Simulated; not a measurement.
# Run report: Ge2H5F, nudged elastic band

The run: nudged elastic band of Ge2H5F. Method and program: RKS B3LYP/def2-SVP.

It belongs to a series of runs on one base structure; here: band between the two ends. Figures and captions count atoms from 1; the log counts them from 0 in places.

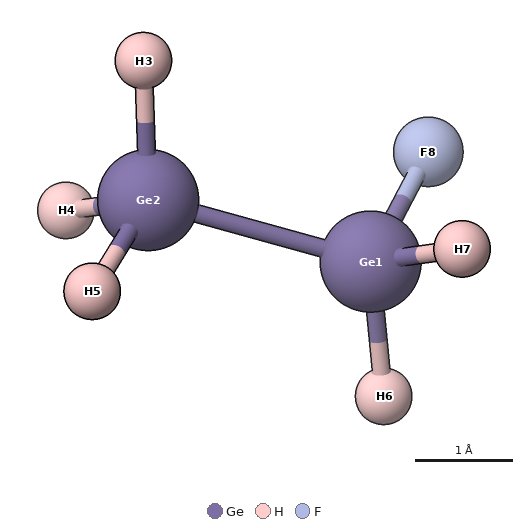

**Figure 1.** The starting structure (ball-and-stick view, seen at a tilt; atoms are numbered from 1 in the order of the input). Sticks mark near contacts.

Input
```yaml
crystal:
  periodic: [false, false, false]
  atoms:
    - { symbol: Ge, position_ang: [0.42348, 0.089544, 0.002839] }
    - { symbol: Ge, position_ang: [1.111075, -0.021208, 2.344439] }
    - { symbol: H, position_ang: [-0.115159, -0.268211, 3.243897] }
    - { symbol: H, position_ang: [2.127681, -1.162162, 2.540885] }
    - { symbol: H, position_ang: [1.770867, 1.314699, 2.748571] }
    - { symbol: H, position_ang: [1.604706, 0.220461, -0.984274] }
    - { symbol: H, position_ang: [-0.643076, 1.170286, -0.282891] }
    - { symbol: F, position_ang: [-0.343374, -1.449507, -0.370965] }
basis:
  gaussian: { orbitals: def2-SVP }
hamiltonian:
  xc: b3lyp
neb:
  order_check: false
  images: 9
  f_tol: 0.03
  max_iterations: 60
  final_atoms:
    - { symbol: Ge, position_ang: [-0.40262719, 0.24608108, -0.71257509] }
    - { symbol: Ge, position_ang: [1.1924874, 0.17195666, 2.2492003] }
    - { symbol: H, position_ang: [0.0453343, -0.36121292, 3.11646451] }
    - { symbol: H, position_ang: [2.06389831, -0.94810272, 1.67583896] }
    - { symbol: H, position_ang: [2.03497075, 1.21648155, 3.00523196] }
    - { symbol: H, position_ang: [0.51248844, 0.95397083, 1.05960532] }
    - { symbol: H, position_ang: [1.101935, -0.0434581, -1.22933723] }
    - { symbol: F, position_ang: [-0.61228703, -1.34181438, 0.07807228] }
  initial_path:
    images:
      - { positions_ang: [[0.42348, 0.089544, 0.002839], [1.111075, -0.021208, 2.344439], [-0.115159, -0.268211, 3.243897], [2.127681, -1.162162, 2.540885], [1.770867, 1.314699, 2.748571], [1.604706, 0.220461, -0.984274], [-0.643076, 1.170286, -0.282891], [-0.343374, -1.449507, -0.370965]] }
      - { positions_ang: [[0.34010855, 0.07431809, 0.00147206], [1.17315531, -0.01933382, 2.31098753], [-0.08764039, -0.30430372, 3.13145863], [2.20010949, -1.13194666, 2.57060335], [1.76531344, 1.33311301, 2.74134441], [1.63470002, 0.17869626, -0.77160253], [-0.65842196, 1.19309788, -0.32832807], [-0.43112445, -1.42973903, -0.41343437]] }
      - { positions_ang: [[0.25673709, 0.05909218, 0.00010511], [1.23523561, -0.01745965, 2.27753605], [-0.06012177, -0.34039645, 3.01902027], [2.27253798, -1.10173133, 2.60032171], [1.75975988, 1.35152703, 2.73411781], [1.66469404, 0.13693152, -0.55893106], [-0.67376792, 1.21590976, -0.37376514], [-0.51887491, -1.40997106, -0.45590374]] }
      - { positions_ang: [[0.17336564, 0.04386628, -0.00126183], [1.29731592, -0.01558547, 2.24408458], [-0.03260316, -0.37648917, 2.9065819], [2.34496647, -1.07151599, 2.63004006], [1.75420632, 1.36994104, 2.72689122], [1.69468806, 0.09516678, -0.3462596], [-0.68911389, 1.23872164, -0.41920222], [-0.60662536, -1.3902031, -0.49837312]] }
      - { positions_ang: [[0.08999419, 0.02864037, -0.00262877], [1.35939623, -0.01371129, 2.21063311], [-0.00508454, -0.4125819, 2.79414354], [2.41739495, -1.04130066, 2.65975841], [1.74865276, 1.38835506, 2.71966462], [1.72468208, 0.05340204, -0.13358813], [-0.70445985, 1.26153351, -0.46463929], [-0.69437582, -1.37043513, -0.54084249]] }
      - { positions_ang: [[0.00662273, 0.01341446, -0.00399571], [1.42147653, -0.01183711, 2.17718163], [0.02243407, -0.44867462, 2.68170517], [2.48982344, -1.01108532, 2.68947677], [1.74309921, 1.40676907, 2.71243803], [1.7546761, 0.01163729, 0.07908334], [-0.71980581, 1.28434539, -0.51007636], [-0.78212627, -1.35066716, -0.58331186]] }
      - { positions_ang: [[-0.07522725, 0.05994779, -0.14571159], [1.37567871, 0.02492164, 2.19158537], [0.02701412, -0.43118228, 2.76865704], [2.40463842, -0.9984888, 2.4867492], [1.80147352, 1.36871157, 2.77099682], [1.50623857, 0.200104, 0.27518773], [-0.35545765, 1.01878469, -0.65392854], [-0.74815842, -1.3488966, -0.45103503]] }
      - { positions_ang: [[-0.15707723, 0.10648111, -0.28742747], [1.32988088, 0.0616804, 2.2059891], [0.03159416, -0.41368994, 2.8556089], [2.31945339, -0.98589228, 2.28402164], [1.85984783, 1.33065406, 2.8295556], [1.25780104, 0.38857071, 0.47129213], [0.00889051, 0.753224, -0.79778071], [-0.71419058, -1.34712605, -0.3187582]] }
      - { positions_ang: [[-0.23892722, 0.15301443, -0.42914334], [1.28408306, 0.09843915, 2.22039283], [0.03617421, -0.3961976, 2.94256077], [2.23426836, -0.97329576, 2.08129408], [1.91822213, 1.29259656, 2.88811439], [1.00936351, 0.57703741, 0.66739652], [0.37323868, 0.4876633, -0.94163288], [-0.68022273, -1.34535549, -0.18648137]] }
      - { positions_ang: [[-0.3207772, 0.19954776, -0.57085922], [1.23828523, 0.13519791, 2.23479657], [0.04075426, -0.37870526, 3.02951264], [2.14908333, -0.96069924, 1.87856652], [1.97659644, 1.25453906, 2.94667317], [0.76092597, 0.76550412, 0.86350092], [0.73758684, 0.2221026, -1.08548506], [-0.64625488, -1.34358494, -0.05420455]] }
      - { positions_ang: [[-0.40262719, 0.24608108, -0.71257509], [1.1924874, 0.17195666, 2.2492003], [0.0453343, -0.36121292, 3.11646451], [2.06389831, -0.94810272, 1.67583896], [2.03497075, 1.21648155, 3.00523196], [0.51248844, 0.95397083, 1.05960532], [1.101935, -0.0434581, -1.22933723], [-0.61228703, -1.34181438, 0.07807228]] }
```

Machine: 2 threads of Arm Neoverse V2, 24 GiB of memory available, shared host.

Launch command:
```bash
dft run input.yaml --threads 2 --pin off --max-ram 3072MiB --backend cpu --events-out ev --progress --plain --runs-dir out
```

What the program printed
```
Engine: dft, aarch64-unknown-linux-gnu
Functional definition: B3LYP
  parameter a0 = 0.2
  parameter ax = 0.72
  parameter ac = 0.81
  exchange = (1 - a0 - ax)*slater_x + ax*b88_x + a0*exact_x
  correlation = (1 - ac)*vwn_rpa_c + ac*lyp_c
1093 factors; integrals over basis functions are off by at most 3.6e-4 eV
mean field evaluation 1: about -115819.6572 eV, gradient 3.9e1 eV
mean field evaluation 2: about -115814.6014 eV, gradient 7.0e1 eV
mean field evaluation 4: about -115821.7908 eV, gradient 2.1e0 eV
mean field evaluation 8: about -115821.7996 eV, gradient 4.9e-2 eV
mean field -115821.79962569 eV, -4256.3726294086 hartree, gradient 3.2e-5 eV, S^2 0.000000; 0 other end points of the search recorded, 0 dependent functions left out
the calculation of the forces begins
reference -115821.79988849 eV, -4256.3726390662 hartree; 39, 39 occupied and 64, 64 virtual orbitals, 1093 factors
1093 factors; integrals over basis functions are off by at most 7.9e-4 eV
mean field evaluation 16: about -115818.2943 eV, gradient 4.0e1 eV
mean field -115820.74172947 eV, -4256.3337524394 hartree, gradient 2.2e-5 eV, S^2 0.000000; 0 other end points of the search recorded, 0 dependent functions left out
[... from here on the field's lines of each further geometry are left out, up to the last ...]
NEB iter   1: max|band force component| = 4.911e1 eV/Å  barrier→ = 19.0884 eV  barrier← = 18.0305 eV  Δτ_max = 0.2000 Å  (282 SCF iters)
NEB iter   2: max|band force component| = 2.125e1 eV/Å  barrier→ = 9.7666 eV  barrier← = 8.7087 eV  Δτ_max = 0.2000 Å  (261 SCF iters)
NEB iter   3: max|band force component| = 1.241e1 eV/Å  barrier→ = 5.2980 eV  barrier← = 4.2401 eV  Δτ_max = 0.1992 Å  (252 SCF iters)
NEB iter   4: max|band force component| = 6.034e0 eV/Å  barrier→ = 2.9380 eV  barrier← = 1.8802 eV  Δτ_max = 0.2000 Å  (248 SCF iters)
NEB iter   5: max|band force component| = 3.574e0 eV/Å  barrier→ = 2.1647 eV  barrier← = 1.1068 eV  Δτ_max = 0.1996 Å  (249 SCF iters)
NEB iter   6: max|band force component| = 1.590e0 eV/Å  barrier→ = 1.8959 eV  barrier← = 0.8380 eV  Δτ_max = 0.2000 Å  (254 SCF iters)
NEB iter   7: max|band force component| = 3.497e0 eV/Å  barrier→ = 1.9866 eV  barrier← = 0.9287 eV  Δτ_max = 0.1023 Å  (256 SCF iters)
NEB iter   8: max|band force component| = 1.341e0 eV/Å  barrier→ = 1.8676 eV  barrier← = 0.8097 eV  Δτ_max = 0.2000 Å  (247 SCF iters)
NEB iter   9: max|band force component| = 1.731e0 eV/Å  barrier→ = 1.9676 eV  barrier← = 0.9097 eV  Δτ_max = 0.1026 Å  (246 SCF iters)
NEB iter  10: max|band force component| = 1.016e0 eV/Å  barrier→ = 1.9473 eV  barrier← = 0.8894 eV  Δτ_max = 0.0999 Å  (236 SCF iters)
NEB iter  11: max|band force component| = 2.692e-1 eV/Å  barrier→ = 1.9381 eV  barrier← = 0.8802 eV  CI = image 4  Δτ_max = 0.0853 Å  (227 SCF iters)
NEB iter  12: max|band force component| = 1.597e-1 eV/Å  barrier→ = 1.9363 eV  barrier← = 0.8784 eV  CI = image 4  Δτ_max = 0.0490 Å  (227 SCF iters)
NEB iter  13: max|band force component| = 8.383e-2 eV/Å  barrier→ = 1.9361 eV  barrier← = 0.8782 eV  CI = image 4  Δτ_max = 0.0511 Å  (215 SCF iters)
NEB iter  14: max|band force component| = 4.217e-2 eV/Å  barrier→ = 1.9359 eV  barrier← = 0.8780 eV  CI = image 4  Δτ_max = 0.0511 Å  (224 SCF iters)
NEB iter  15: max|band force component| = 8.292e-2 eV/Å  barrier→ = 1.9357 eV  barrier← = 0.8778 eV  CI = image 4  Δτ_max = 0.0256 Å  (225 SCF iters)
NEB iter  16: max|band force component| = 6.776e-2 eV/Å  barrier→ = 1.9357 eV  barrier← = 0.8778 eV  CI = image 4  Δτ_max = 0.0257 Å  (213 SCF iters)
NEB iter  17: max|band force component| = 7.076e-2 eV/Å  barrier→ = 1.9357 eV  barrier← = 0.8778 eV  CI = image 4  Δτ_max = 0.0128 Å  (199 SCF iters)
the calculation of the forces begins
reference -115820.72818031 eV, -4256.3332545170 hartree; 39, 39 occupied and 64, 64 virtual orbitals, 1093 factors
1093 factors; integrals over basis functions are off by at most 6.8e-4 eV
mean field evaluation 1184: about -115819.8568 eV, gradient 5.4e-1 eV
mean field -115819.86393785 eV, -4256.3014941925 hartree, gradient 2.8e-5 eV, S^2 0.000000; 1 other end points of the search recorded, 0 dependent functions left out
the calculation of the forces begins
reference -115819.86418702 eV, -4256.3015033492 hartree; 39, 39 occupied and 64, 64 virtual orbitals, 1093 factors
NEB iter  18: max|band force component| = 1.893e-2 eV/Å  barrier→ = 1.9357 eV  barrier← = 0.8778 eV  CI = image 4  Δτ_max = 0.0000 Å  (429 SCF iters)
```

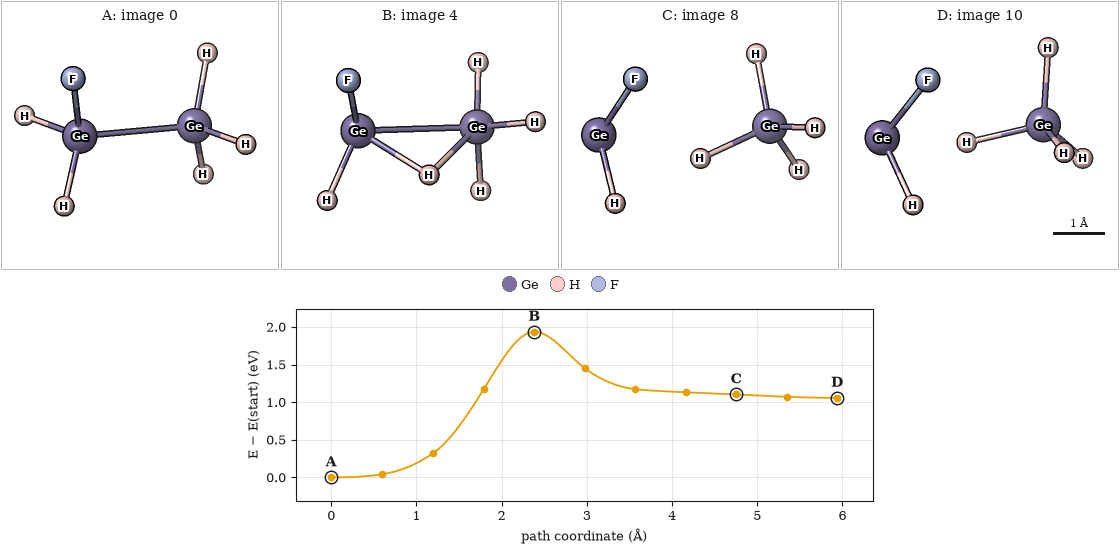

**Figure 2.** Images of the last band (counted from 0; ball-and-stick, seen at a tilt) above the energy along the path; the line is a cubic interpolation that uses the forces. The highest image is number 4, 1.936 eV above the start and 0.878 eV above the end (the climbing image); the end lies 1.058 eV above the start. The path is 5.94 Å long. The band converged in 18 iterations.

```
Total energy: -115819.86418702 eV, -4256.3015033492 hartree
Atom 0 at    -0.344927     0.165635     0.234932 Å, force    -0.001570    -0.002393    -0.000704 eV/Å
Atom 1 at     1.176676    -0.047223     2.227262 Å, force     0.001085    -0.000899    -0.000488 eV/Å
Atom 2 at     0.233244    -0.541694     3.353299 Å, force    -0.000152    -0.000339     0.001440 eV/Å
Atom 3 at     2.363818    -1.026265     2.149533 Å, force    -0.000726     0.000703     0.000325 eV/Å
Atom 4 at     1.606702     1.407704     2.476344 Å, force    -0.000351    -0.000641    -0.000742 eV/Å
Atom 5 at     1.403508     0.137683     0.295400 Å, force     0.000956     0.000665     0.000008 eV/Å
Atom 6 at     0.033124     1.178978    -0.889763 Å, force     0.000443     0.000964    -0.001226 eV/Å
Atom 7 at    -0.535946    -1.380916    -0.604507 Å, force     0.000314     0.001940     0.001387 eV/Å
Dipole moment:     0.185981     0.330209     0.409517 e Å
this run last wrote the band of iteration 18 to [file]
```

The last band as extended XYZ (Å, eV, eV/Å)
```
8
Properties=species:S:1:pos:R:3:forces:R:3 image=0 energy=-115821.79963
Ge    0.4235    0.0895    0.0028   -0.0009   0.0026  -0.0041
Ge    1.1111   -0.0212    2.3444    0.0005  -0.0010   0.0023
H    -0.1152   -0.2682    3.2439    0.0006   0.0009  -0.0012
H     2.1277   -1.1622    2.5409   -0.0010  -0.0004   0.0009
H     1.7709    1.3147    2.7486    0.0000   0.0003  -0.0002
H     1.6047    0.2205   -0.9843   -0.0009   0.0000  -0.0001
H    -0.6431    1.1703   -0.2829    0.0012  -0.0028   0.0024
F    -0.3434   -1.4495   -0.3710    0.0006   0.0004   0.0001
8
Properties=species:S:1:pos:R:3:forces:R:3 image=1 energy=-115821.75806
Ge    0.3755    0.0777    0.0215    0.0480  -0.0008  -0.0211
Ge    1.0677   -0.0245    2.3604    0.0167   0.0056  -0.0066
H     0.0031   -0.4665    3.3796   -0.0511   0.0194  -0.0568
H     2.2529   -1.0103    2.3947    0.0054  -0.0095   0.0696
H     1.5863    1.3823    2.7295    0.0066  -0.0019   0.0453
H     1.6816    0.0258   -0.7997   -0.0068  -0.0061  -0.1445
H    -0.4934    1.2704   -0.4316   -0.0310  -0.0022   0.0761
F    -0.5375   -1.3611   -0.4119    0.0122  -0.0046   0.0379
8
Properties=species:S:1:pos:R:3:forces:R:3 image=2 energy=-115821.48129
Ge    0.2434    0.0806    0.0807    0.3521  -0.0352  -0.1335
Ge    1.0215   -0.0359    2.3771   -0.0751   0.0185   0.0558
H     0.1396   -0.5080    3.5380   -0.1061   0.0573   0.0647
H     2.2339   -0.9817    2.2095   -0.0845   0.0079   0.1058
H     1.5683    1.3925    2.5982   -0.0134  -0.0124   0.1381
H     1.7034    0.0327   -0.3943    0.2199  -0.1054  -0.5738
H    -0.4008    1.2710   -0.6521   -0.2854   0.0368   0.2555
F    -0.5732   -1.3572   -0.5147   -0.0075   0.0324   0.0875
8
Properties=species:S:1:pos:R:3:forces:R:3 image=3 energy=-115820.63010
Ge    0.0041    0.1085    0.1711    1.1364  -0.1662  -0.2128
Ge    1.0724   -0.0486    2.3392   -0.3428  -0.0114   0.3662
H     0.2071   -0.5377    3.4944   -0.1042   0.0239   0.4557
H     2.2840   -0.9962    2.1403   -0.2810   0.0705  -0.0213
H     1.5873    1.3982    2.5005   -0.0448  -0.0443   0.0805
H     1.5535    0.0963    0.0002    0.4948  -0.1466  -0.9542
H    -0.1944    1.2476   -0.8309   -0.7073   0.2326   0.1864
F    -0.5777   -1.3743   -0.5724   -0.1511   0.0413   0.0995
8
Properties=species:S:1:pos:R:3:forces:R:3 image=4 energy=-115819.86394
Ge   -0.3449    0.1656    0.2349   -0.0016  -0.0024  -0.0007
Ge    1.1767   -0.0472    2.2273    0.0011  -0.0009  -0.0005
H     0.2332   -0.5417    3.3533   -0.0002  -0.0003   0.0014
H     2.3638   -1.0263    2.1495   -0.0007   0.0007   0.0003
H     1.6067    1.4077    2.4763   -0.0004  -0.0006  -0.0007
H     1.4035    0.1377    0.2954    0.0010   0.0007   0.0000
H     0.0331    1.1790   -0.8898    0.0004   0.0010  -0.0012
F    -0.5359   -1.3809   -0.6045    0.0003   0.0019   0.0014
8
Properties=species:S:1:pos:R:3:forces:R:3 image=5 energy=-115820.34806
Ge   -0.6731    0.2340    0.1364   -0.5233   0.1033  -0.1554
Ge    1.3389   -0.0335    2.1902    0.2582   0.0255  -0.0567
H     0.2347   -0.5445    3.1410    0.0034  -0.0066  -0.3372
H     2.5061   -1.0254    2.2348    0.2294   0.0095   0.1366
H     1.6858    1.4175    2.5475    0.1173   0.0178   0.1127
H     1.2540    0.0967    0.5710   -0.2372  -0.0619   0.4359
H     0.1234    1.1129   -0.9464    0.1404  -0.1074  -0.0915
F    -0.5337   -1.3639   -0.6319    0.0117   0.0198  -0.0443
8
Properties=species:S:1:pos:R:3:forces:R:3 image=6 energy=-115820.62637
Ge   -0.8525    0.2969   -0.1305   -0.0516   0.0172  -0.0623
Ge    1.4487   -0.0062    2.2869    0.0327   0.0020   0.0372
H     0.2360   -0.5098    3.0812    0.0160  -0.0085  -0.0208
H     2.6199   -0.9946    2.3829    0.0409   0.0132   0.0235
H     1.8374    1.4156    2.7201    0.0331  -0.0058   0.0511
H     1.1112    0.1016    0.7664   -0.0420   0.0100   0.0389
H     0.1920    0.9639   -1.1699   -0.0007  -0.0273  -0.0451
F    -0.6564   -1.3734   -0.6947   -0.0284  -0.0008  -0.0224
8
Properties=species:S:1:pos:R:3:forces:R:3 image=7 energy=-115820.66649
Ge   -0.8414    0.3215   -0.3869   -0.0119   0.0164  -0.0039
Ge    1.4309    0.0475    2.3578   -0.0018  -0.0029   0.0029
H     0.2158   -0.4434    3.1579    0.0139  -0.0013  -0.0022
H     2.5289   -1.0253    2.2940   -0.0078   0.0098  -0.0134
H     1.9672    1.3738    2.9222    0.0038  -0.0118   0.0177
H     0.9770    0.3440    0.8956   -0.0080   0.0217   0.0163
H     0.3474    0.7095   -1.4126    0.0153  -0.0098  -0.0243
F    -0.6896   -1.4337   -0.5856   -0.0034  -0.0220   0.0068
8
Properties=species:S:1:pos:R:3:forces:R:3 image=8 energy=-115820.69613
Ge   -0.7322    0.3122   -0.5515   -0.0010  -0.0052   0.0000
Ge    1.3527    0.0968    2.3530   -0.0143   0.0051   0.0034
H     0.1307   -0.3629    3.1600    0.0035  -0.0050  -0.0023
H     2.3387   -1.0541    2.1163   -0.0022  -0.0048  -0.0295
H     2.0392    1.2997    3.0226    0.0048  -0.0081   0.0134
H     0.8454    0.6014    0.9656   -0.0136   0.0304   0.0056
H     0.5708    0.4469   -1.5001    0.0180  -0.0144  -0.0129
F    -0.6090   -1.4462   -0.3234    0.0047   0.0019   0.0224
8
Properties=species:S:1:pos:R:3:forces:R:3 image=9 energy=-115820.72792
Ge   -0.5752    0.2655   -0.6586    0.0154  -0.0008  -0.0086
Ge    1.2583    0.1437    2.3123    0.0027  -0.0141   0.0078
H     0.0470   -0.3077    3.1392    0.0038  -0.0039  -0.0038
H     2.1484   -1.0358    1.9039   -0.0121   0.0112  -0.0219
H     2.0612    1.2312    3.0495    0.0024  -0.0069   0.0038
H     0.6981    0.8233    1.0164   -0.0191   0.0233  -0.0070
H     0.8351    0.1909   -1.4497    0.0018  -0.0124   0.0113
F    -0.5367   -1.4171   -0.0706    0.0050   0.0036   0.0185
8
Properties=species:S:1:pos:R:3:forces:R:3 image=10 energy=-115820.74173
Ge   -0.4026    0.2461   -0.7126   -0.0069   0.0101  -0.0209
Ge    1.1925    0.1720    2.2492    0.0007  -0.0021   0.0055
H     0.0453   -0.3612    3.1165    0.0040   0.0042   0.0028
H     2.0639   -0.9481    1.6758   -0.0005  -0.0030   0.0022
H     2.0350    1.2165    3.0052   -0.0006  -0.0015  -0.0003
H     0.5125    0.9540    1.0596    0.0009   0.0002   0.0040
H     1.1019   -0.0435   -1.2293    0.0068   0.0082  -0.0047
F    -0.6123   -1.3418    0.0781   -0.0045  -0.0161   0.0116
```

Key numbers

| quantity | value |
| --- | --- |
| outcome | converged |
| highest image above the start | 1.936 eV |
| highest image above the end | 0.878 eV |
| wall time | 6.3 min (CPU time 12 min) |
| peak memory | 0.26 GiB |

Whether the highest image is a saddle point, and of what order, was not checked.
